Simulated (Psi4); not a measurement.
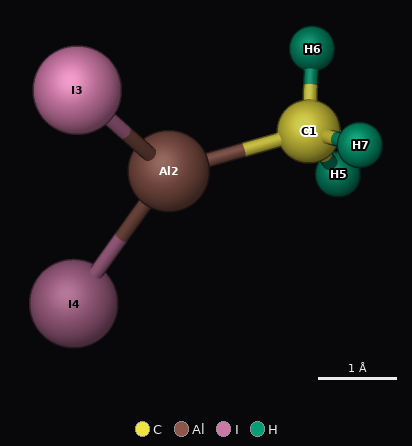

The input geometry (ball-and-stick view, seen at a tilt; atoms are numbered from 1 in the order of the input). Sticks mark near contacts.

**CH₃AlI₂: energy and gradient calculation**

System: CH₃AlI₂.
Method: PBE/def2-SVPD, RKS, core potentials def2 (Psi4 1.11).

The geometry comes from this level: PBE0-D4/def2-TZVP.

Input file (job.inp)
```
memory 1.6 GB

molecule m {
  0 1
  C     -0.093400     1.015700    -0.064300
  Al     0.082100    -0.908600     0.033500
  I      1.969600    -1.947600     1.239700
  I     -1.548200    -2.429000    -1.027200
  H     -0.976500     1.311800    -0.633000
  H     -0.164300     1.438700     0.941800
  H      0.792000     1.451000    -0.536200
  symmetry c1
}

set basis def2-SVPD
set scf_type df
set guess gwh

result, w = gradient('pbe', return_wfn=True)
print_variables()
```

Run as:
```bash
psi4 -i job.inp -o job.out -n 1
```

Log
```
Psi4 1.11 release

gradient() will perform analytic gradient computation.

   => Loading Basis Set <=

    Name: DEF2-SVPD
    Role: ORBITAL
    Keyword: BASIS

    !!!  WARNING: ECP capability is in beta. Please check occupations closely.  !!!

         ---------------------------------------------------------
                                   SCF
                              RKS Reference
                        1 Threads,   1525 MiB Core
         ---------------------------------------------------------

  ==> Geometry <==

    Molecular point group: c1
    Full point group: C1

    Geometry (in Angstrom), charge = 0, multiplicity = 1:

       Center              X                  Y                   Z               Mass
    ------------   -----------------  -----------------  -----------------  -----------------
         C           -0.276692228238     2.920622829386    -0.155135140576    12.000000000000
         AL          -0.101192228238     0.996322829386    -0.057335140576    26.981538530000
         I            1.786307771762    -0.042677170614     1.148864859424   126.904471900000
         I           -1.731492228238    -0.524077170614    -1.118035140576   126.904471900000
         H           -1.159792228238     3.216722829386    -0.723835140576     1.007825032230
         H           -0.347592228238     3.343622829386     0.850964859424     1.007825032230
         H            0.608707771762     3.355922829386    -0.627035140576     1.007825032230

  Running in c1 symmetry.

  Rotational constants: A =      0.09049  B =      0.01493  C =      0.01285 [cm^-1]
  Rotational constants: A =   2712.85168  B =    447.56985  C =    385.10067 [MHz]
  Nuclear repulsion =  316.794216179823422

  Charge       = 0
  Multiplicity = 1
  Electrons    = 72
  Nalpha       = 36
  Nbeta        = 36

  ==> Algorithm <==

  SCF Algorithm Type is DF.
  DIIS enabled.
  MOM disabled.
  Fractional occupation disabled.
  Guess Type is GWH.
  Energy threshold   = 1.00e-08
  Density threshold  = 1.00e-08
  Integral threshold = 1.00e-12

  ==> Primary Basis <==

  Basis Set: DEF2-SVPD
    Blend: DEF2-SVPD
    Number of shells: 56
    Number of basis functions: 138
    Number of Cartesian functions: 148
    Spherical Harmonics?: true
    Max angular momentum: 2

  Core potential: DEF2-SVPD
    Number of shells: 8
    Number of ECP primitives: 58
    Number of ECP core electrons: 56
    Max angular momentum: 3

  ==> DFT Potential <==

   => LibXC <=

    Version 7.1.2

   => Composite Functional: PBE <=

    PBE GGA Exchange-Correlation Functional

    Deriv               =              1
    GGA                 =           TRUE
    Meta                =          FALSE

    Exchange Hybrid     =          FALSE
    MP2 Hybrid          =          FALSE

   => Exchange Functionals <=

    1.0000     XC_GGA_X_PBE

   => Correlation Functionals <=

    1.0000     XC_GGA_C_PBE

   => LibXC Density Thresholds  <==

    XC_GGA_C_PBE:  1.00E-12
    XC_GGA_X_PBE:  1.00E-15

   => Molecular Quadrature <=

    Radial Scheme          =       TREUTLER
    Pruning Scheme         =           NONE
    Nuclear Scheme         =       TREUTLER

    Blocking Scheme        =         OCTREE
    BS radius alpha        =              1
    Pruning alpha          =              1
    Radial Points          =             75
    Spherical Points       =            302
    Total Points           =         151881
    Total Blocks           =           1248
    Max Points             =            256
    Max Functions          =            134
    Weights Tolerance      =       1.00E-15

   => Loading Basis Set <=

    Name: (DEF2-SVPD AUX)
    Role: JKFIT
    Keyword: DF_BASIS_SCF

  ==> Integral Setup <==

  DFHelper Memory: AOs need 0.104 GiB; user supplied 0.638 GiB.
  SCF_SUBTYPE=INCORE selected. In-core MEM_DF algorithm will be used.
  Using in-core AOs.

  ==> MemDFJK: Density-Fitted J/K Matrices <==

    J tasked:                   Yes
    K tasked:                    No
    wK tasked:                   No
    Memory [MiB]:               652
    Algorithm:                 Core
    Schwarz Cutoff:           1E-12
    Mask sparsity (%):       2.8880
    Fitting Condition:        1E-10

   => Auxiliary Basis Set <=

  Basis Set: (DEF2-SVPD AUX)
    Blend: DEF2-UNIVERSAL-JKFIT
    Number of shells: 173
    Number of basis functions: 693
    Number of Cartesian functions: 922
    Spherical Harmonics?: true
    Max angular momentum: 5

  Cached 100.0% of DFT collocation blocks in 0.480 [GiB].

  Minimum eigenvalue in the overlap matrix is 4.2027427197E-04.
  Reciprocal condition number of the overlap matrix is 4.9495915344E-05.
    Using symmetric orthogonalization.

  ==> Pre-Iterations <==

  SCF Guess: Generalized Wolfsberg-Helmholtz applied to core Hamiltonian.

   -------------------------------------------------------
    Irrep   Nso     Nmo     Nalpha   Nbeta   Ndocc  Nsocc
   -------------------------------------------------------
     A        138     138      36      36      36       0
   -------------------------------------------------------
    Total     138     138      36      36      36       0
   -------------------------------------------------------

  ==> Iterations <==

                           Total Energy        Delta E     RMS |[F,P]|

   @DF-RKS iter   1:  -861.13327620546806   -8.61133e+02   1.42784e-01 ADIIS
   @DF-RKS iter   2:  -874.73535805151027   -1.36021e+01   1.66806e-02 DIIS/ADIIS
   @DF-RKS iter   3:  -870.95145664973245    3.78390e+00   2.24274e-02 DIIS/ADIIS
   @DF-RKS iter   4:  -877.22939900840709   -6.27794e+00   4.67580e-03 DIIS/ADIIS
   @DF-RKS iter   5:  -877.24695423901403   -1.75552e-02   4.62341e-03 DIIS/ADIIS
   @DF-RKS iter   6:  -877.53019613020263   -2.83242e-01   1.22659e-03 DIIS/ADIIS
   @DF-RKS iter   7:  -877.54844259035394   -1.82465e-02   3.19464e-04 DIIS/ADIIS
   @DF-RKS iter   8:  -877.54952357295156   -1.08098e-03   7.89070e-05 DIIS
   @DF-RKS iter   9:  -877.54961040786372   -8.68349e-05   2.01372e-05 DIIS
   @DF-RKS iter  10:  -877.54961587082687   -5.46296e-06   4.38360e-06 DIIS
   @DF-RKS iter  11:  -877.54961614123931   -2.70412e-07   1.50467e-06 DIIS
   @DF-RKS iter  12:  -877.54961617129527   -3.00560e-08   4.11493e-07 DIIS
   @DF-RKS iter  13:  -877.54961617384561   -2.55034e-09   7.31069e-08 DIIS
   @DF-RKS iter  14:  -877.54961617392451   -7.88987e-11   5.20439e-09 DIIS
  Energy and wave function converged.

  ==> Post-Iterations <==

   Electrons on quadrature grid:
      Ntotal   =   71.9999894858 ; deviation = -1.051e-05

    Orbital Energies [Eh]
    ---------------------

    Doubly Occupied:

       1A    -55.435693     2A     -9.897822     3A     -6.610689
       4A     -6.610190     5A     -4.676498     6A     -4.675995
       7A     -4.669476     8A     -4.668934     9A     -4.667742
      10A     -4.667288    11A     -3.983954    12A     -2.593701
      13A     -2.589449    14A     -2.585587    15A     -1.814534
      16A     -1.814024    17A     -1.812400    18A     -1.811861
      19A     -1.811033    20A     -1.810562    21A     -1.805058
      22A     -1.804967    23A     -1.804564    24A     -1.804478
      25A     -0.647651    26A     -0.636122    27A     -0.627840
      28A     -0.375084    29A     -0.374503    30A     -0.372782
      31A     -0.297553    32A     -0.289948    33A     -0.262503
      34A     -0.248989    35A     -0.248158    36A     -0.238400

    Virtual:

      37A     -0.082368    38A     -0.070551    39A     -0.015260
      40A     -0.002926    41A      0.010114    42A      0.024161
      43A      0.024361    44A      0.026808    45A      0.030552
      46A      0.043409    47A      0.045058    48A      0.047679
      49A      0.051709    50A      0.057847    51A      0.069669
      52A      0.077644    53A      0.088793    54A      0.092721
      55A      0.109510    56A      0.120966    57A      0.131432
      58A      0.137013    59A      0.137792    60A      0.154485
      61A      0.154654    62A      0.160904    63A      0.169189
      64A      0.199284    65A      0.199993    66A      0.203695
      67A      0.213368    68A      0.223964    69A      0.230498
      70A      0.252574    71A      0.282354    72A      0.295962
      73A      0.308868    74A      0.311528    75A      0.311727
      76A      0.337494    77A      0.341447    78A      0.344474
      79A      0.359172    80A      0.378057    81A      0.388117
      82A      0.392337    83A      0.399562    84A      0.414170
      85A      0.438628    86A      0.474767    87A      0.484454
      88A      0.532730    89A      0.538837    90A      0.547858
      91A      0.563012    92A      0.564050    93A      0.567759
      94A      0.569272    95A      0.575779    96A      0.580664
      97A      0.586681    98A      0.599515    99A      0.599541
     100A      0.642012   101A      0.651510   102A      0.658893
     103A      0.662047   104A      0.695744   105A      0.710968
     106A      0.725175   107A      0.775321   108A      0.838328
     109A      0.841400   110A      0.875800   111A      0.911681
     112A      0.930817   113A      0.933304   114A      0.994805
     115A      1.043705   116A      1.081816   117A      1.466947
     118A      1.503513   119A      1.592817   120A      1.791070
     121A      1.807106   122A      1.903388   123A      1.923086
     124A      1.951467   125A      2.220447   126A      2.416240
     127A      2.429522   128A      2.693115   129A      2.983843
     130A      2.994038   131A     18.742138   132A     18.829252
     133A     18.880315   134A     19.096001   135A     19.261111
     136A     19.329517   137A     56.170107   138A     56.183672

    Final Occupation by Irrep:
              A
    DOCC [    36 ]
    NA   [    36 ]
    NB   [    36 ]

  @DF-RKS Final Energy:  -877.54961617392451

   => Energetics <=

    Nuclear Repulsion Energy =            316.7942161798234224
    One-Electron Energy =               -2057.8767070444691853
    Two-Electron Energy =                 932.9819330713174850
    DFT Exchange-Correlation Energy =     -69.4490583805963269
    Empirical Dispersion Energy =           0.0000000000000000
    VV10 Nonlocal Energy =                  0.0000000000000000
    Total Energy =                       -877.5496161739245053

Computation Completed

Properties will be evaluated at   0.000000,   0.000000,   0.000000 [a0]

Properties computed using the SCF density matrix

 Multipole Moments:

 ------------------------------------------------------------------------------------
     Multipole            Electronic (a.u.)      Nuclear  (a.u.)        Total (a.u.)
 ------------------------------------------------------------------------------------

 L = 1.  Multiply by 2.5417464519 to convert [e a0] to [Debye]
 Dipole X            :          4.6683821           -4.7317617           -0.0633796
 Dipole Y            :        -48.9364749           49.5549377            0.6184628
 Dipole Z            :          2.6198207           -2.6556890           -0.0358684
 Magnitude           :                                                    0.6227357

 ------------------------------------------------------------------------------------

	total time  =          8 seconds =       0.13 minutes

         ------------------------------------------------------------
                                   SCF GRAD
         ------------------------------------------------------------

  ==> Geometry <==

    Molecular point group: c1
    Full point group: C1

    Geometry (in Angstrom), charge = 0, multiplicity = 1:

       Center              X                  Y                   Z               Mass
    ------------   -----------------  -----------------  -----------------  -----------------
         C           -0.276692228238     2.920622829386    -0.155135140576    12.000000000000
         AL          -0.101192228238     0.996322829386    -0.057335140576    26.981538530000
         I            1.786307771762    -0.042677170614     1.148864859424   126.904471900000
         I           -1.731492228238    -0.524077170614    -1.118035140576   126.904471900000
         H           -1.159792228238     3.216722829386    -0.723835140576     1.007825032230
         H           -0.347592228238     3.343622829386     0.850964859424     1.007825032230
         H            0.608707771762     3.355922829386    -0.627035140576     1.007825032230

  Nuclear repulsion =  316.794216179823422

  ==> Basis Set <==

  Basis Set: DEF2-SVPD
    Blend: DEF2-SVPD
    Number of shells: 56
    Number of basis functions: 138
    Number of Cartesian functions: 148
    Spherical Harmonics?: true
    Max angular momentum: 2

  Core potential: DEF2-SVPD
    Number of shells: 8
    Number of ECP primitives: 58
    Number of ECP core electrons: 56
    Max angular momentum: 3

  ==> DFJKGrad: Density-Fitted SCF Gradients <==

    Gradient:                    1
    J tasked:                  Yes
    K tasked:                   No
    wK tasked:                  No
    Integrals threads:           1
    Memory [MiB]:             1144
    Schwarz Cutoff:          1E-12
    Fitting Condition:       1E-10

   => Auxiliary Basis Set <=

  Basis Set: (DEF2-SVPD AUX)
    Blend: DEF2-UNIVERSAL-JKFIT
    Number of shells: 173
    Number of basis functions: 693
    Number of Cartesian functions: 922
    Spherical Harmonics?: true
    Max angular momentum: 5

  ==> DFT Potential <==

   => LibXC <=

    Version 7.1.2

   => Composite Functional: PBE <=

    PBE GGA Exchange-Correlation Functional

    Deriv               =              1
    GGA                 =           TRUE
    Meta                =          FALSE

    Exchange Hybrid     =          FALSE
    MP2 Hybrid          =          FALSE

   => Exchange Functionals <=

    1.0000     XC_GGA_X_PBE

   => Correlation Functionals <=

    1.0000     XC_GGA_C_PBE

   => LibXC Density Thresholds  <==

    XC_GGA_C_PBE:  1.00E-12
    XC_GGA_X_PBE:  1.00E-15

   => Molecular Quadrature <=

    Radial Scheme          =       TREUTLER
    Pruning Scheme         =           NONE
    Nuclear Scheme         =       TREUTLER

    Blocking Scheme        =         OCTREE
    BS radius alpha        =              1
    Pruning alpha          =              1
    Radial Points          =             75
    Spherical Points       =            302
    Total Points           =         151881
    Total Blocks           =           1248
    Max Points             =            256
    Max Functions          =            134
    Weights Tolerance      =       1.00E-15

  -Total Gradient:
     Atom            X                  Y                   Z
    ------   -----------------  -----------------  -----------------
       1       -0.000158502839     0.005739668951    -0.000075386244
       2        0.000027823155    -0.000032908646     0.000021599794
       3       -0.004623254993     0.002033220871    -0.002959788159
       4        0.004042194529     0.003198162902     0.002624126965
       5        0.008069632644    -0.003145942300     0.005199650371
       6        0.000599656179    -0.004089092356    -0.008990557430
       7       -0.007931271323    -0.004207305557     0.004193015742

	total time  =          3 seconds =       0.05 minutes

  Variable Map:
  ----------------------------------------------------------------------------
  "CURRENT ENERGY"              =>    -877.549616173925
  "CURRENT REFERENCE ENERGY"    =>    -877.549616173925
  "DD SOLVATION ENERGY"         =>       0.000000000000
  "DFT FUNCTIONAL TOTAL ENERGY" =>    -877.549616173925
  "DFT TOTAL ENERGY"            =>    -877.549616173925
  "DFT VV10 ENERGY"             =>       0.000000000000
  "DFT XC ENERGY"               =>     -69.449058380596
  "GRID ELECTRONS ALPHA"        =>      35.999994742913
  "GRID ELECTRONS BETA"         =>      35.999994742913
  "GRID ELECTRONS TOTAL"        =>      71.999989485825
  "NUCLEAR REPULSION ENERGY"    =>     316.794216179823
  "ONE-ELECTRON ENERGY"         =>   -2057.876707044469
  "PCM POLARIZATION ENERGY"     =>       0.000000000000
  "PE ENERGY"                   =>       0.000000000000
  "SCF ITERATION ENERGY"        =>    -877.549616173925
  "SCF ITERATIONS"              =>      14.000000000000
  "SCF TOTAL ENERGY"            =>    -877.549616173925
  "TWO-ELECTRON ENERGY"         =>     932.981933071317
  "XC GRID RADIAL POINTS"       =>      75.000000000000
  "XC GRID SPHERICAL POINTS"    =>     302.000000000000
  "XC GRID TOTAL POINTS"        =>  151881.000000000000

  Array Variable Map:
  ----------------------------------------------------------------------------
  "CURRENT DIPOLE"              =>      -0.063379572892 ... -0.035868368089 1 by 3
  "CURRENT GRADIENT"            =>      -0.000158502839 ... 0.004193015742 7 by 3
  "DFT TOTAL GRADIENT"          =>      -0.000158502839 ... 0.004193015742 7 by 3
  "SCF DIPOLE"                  =>      -0.063379572892 ... -0.035868368089 1 by 3
  "SCF TOTAL ENERGIES"          =>    -861.133276205468 ... -877.549616173925 1 by 14
  "SCF TOTAL GRADIENT"          =>      -0.000158502839 ... 0.004193015742 7 by 3

    Psi4 run time: 0:00:11.49
```

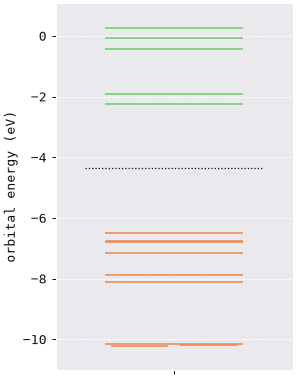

Orbital energies near the frontier; the dotted line parts filled from empty levels, and levels within 0.02 eV of each other stand side by side. Highest filled −6.49 eV, lowest empty −2.24 eV, 4.25 eV apart.

Summary

```tsv
quantity	value
outcome	converged
total energy	−877.549616 hartree
basis functions	138
largest force	0.519 eV/Å
HOMO	−6.49 eV
LUMO	−2.24 eV
dipole moment	1.58 D
hardware	1 thread of Intel Xeon (Granite Rapids), 64 GiB of memory available, shared host
wall time	13 s
peak memory	0.81 GiB
```
